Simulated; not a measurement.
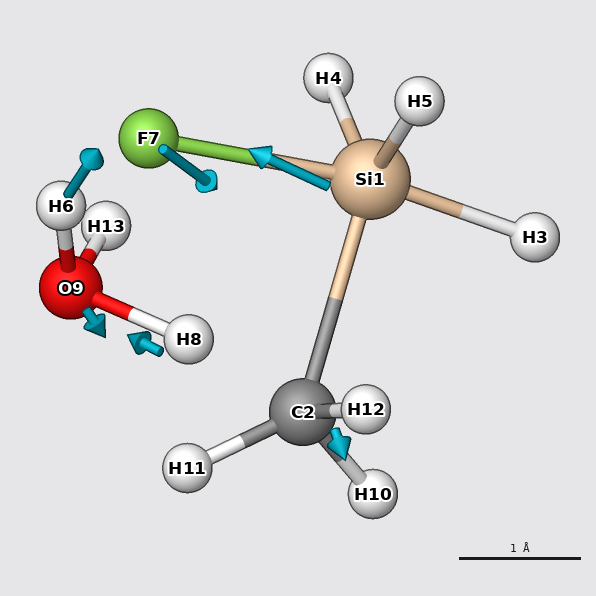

Arrows show the forces on the atoms, 1 Å of arrow for 1 eV/Å; forces under a tenth of the largest aren't drawn. Level of theory: PBE0-D4/def2-SVP.

**On which atom is the force largest, and how large is it?**

On F7: 0.89 eV/Å.

**Along which bond is the force strongest?**

Si1–F7, now 1.959 Å: the forces pull its atoms together, so a first step downhill shortens it.

List the force components in the frame of the picture (x right, y up, z towards the viewer), in eV/Å.

```json
{"atom": "Si1", "Fx": "−0.67", "Fy": "0.31", "Fz": "0.23"}
{"atom": "C2", "Fx": "0.09", "Fy": "−0.26", "Fz": "0.13"}
{"atom": "H3", "Fx": "0.00", "Fy": "0.00", "Fz": "0.00"}
{"atom": "H4", "Fx": "0.00", "Fy": "0.00", "Fz": "0.00"}
{"atom": "H5", "Fx": "0.00", "Fy": "0.00", "Fz": "0.00"}
{"atom": "H6", "Fx": "0.25", "Fy": "0.38", "Fz": "0.64"}
{"atom": "F7", "Fx": "0.46", "Fy": "−0.34", "Fz": "−0.69"}
{"atom": "H8", "Fx": "−0.28", "Fy": "0.15", "Fz": "−0.20"}
{"atom": "O9", "Fx": "0.17", "Fy": "−0.24", "Fz": "−0.11"}
{"atom": "H10", "Fx": "0.00", "Fy": "0.00", "Fz": "0.00"}
{"atom": "H11", "Fx": "0.00", "Fy": "−0.01", "Fz": "0.00"}
{"atom": "H12", "Fx": "−0.01", "Fy": "−0.01", "Fz": "0.00"}
{"atom": "H13", "Fx": "0.00", "Fy": "0.00", "Fz": "0.00"}
```

Time and hardware: the PBE0-D4/def2-SVP run behind this (13 atoms in its input) needed 42 s on 8 threads of Arm Neoverse V2. Launch command: `dft run in.yaml --threads 8 --pin off --events-out ev --progress --plain --max-ram 19148MiB`. The host was shared, and the program was a development build.
